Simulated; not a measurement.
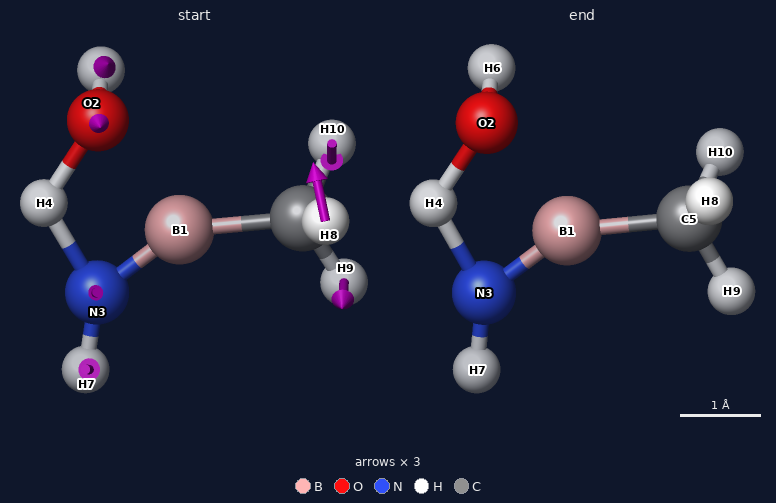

The structure of CH6BNO before (left) and after (right) a constrained relaxation, at one scale. The purple arrows give the displacements, magnified 3 times.

A ball-and-stick model, seen face on.

The reaction that was planned forms O2–H4 and breaks B1–O2, N3–H4 (atoms numbered from 1 in input order).

Theory: RKS PBE0-D4/def2-SVP.

The input:
```yaml
crystal:
  periodic: [false, false, false]
  atoms:
    - {symbol: B, position_ang: [0.209500, 0.002400, -0.103000]}
    - {symbol: O, position_ang: [0.345400, -1.210500, 1.148300]}
    - {symbol: N, position_ang: [1.297200, -0.438100, -0.737100]}
    - {symbol: H, position_ang: [1.295100, -1.298400, 0.292300]}
    - {symbol: C, position_ang: [-0.954800, 1.046400, -0.042000]}
    - {symbol: H, position_ang: [-0.312500, -1.897800, 1.028000]}
    - {symbol: H, position_ang: [1.852900, -0.150500, -1.518800]}
    - {symbol: H, position_ang: [-0.733600, 1.824200, 0.685000]}
    - {symbol: H, position_ang: [-1.100300, 1.528500, -1.004900]}
    - {symbol: H, position_ang: [-1.898800, 0.593900, 0.252100]}
basis:
  gaussian: {orbitals: def2-SVP}
hamiltonian: {xc: pbe0, dispersion: d4}
relax: {f_tol: 0.08, max_steps: 120, escape_saddle: false, constraints: [{distance: [1, 3]}, {distance: [0, 1]}, {distance: [2, 3]}]}
```

### Summarise the run.

The largest move after the best rigid fit is that of H8, 0.25 Å. Largest moves by element: H 0.25 Å, O 0.11 Å, N 0.06 Å, C 0.02 Å, B 0.02 Å. Near-neighbour distances that change, for instance: C5–H10 1.087 → 1.103 Å, B1–N3 1.334 → 1.345 Å, B1–C5 1.565 → 1.554 Å, O2–H6 0.959 → 0.967 Å. Among the angles between lasting bonds that change: H4–N3–H7 141.6° → 146.4°, B1–N3–H7 136.8° → 133.9°. The optimiser took 8 steps.

Time and hardware: the PBE0-D4/def2-SVP run behind this (10 atoms in its input) took 10 s of wall time on 4 threads (processor not recorded). The program was a development build.
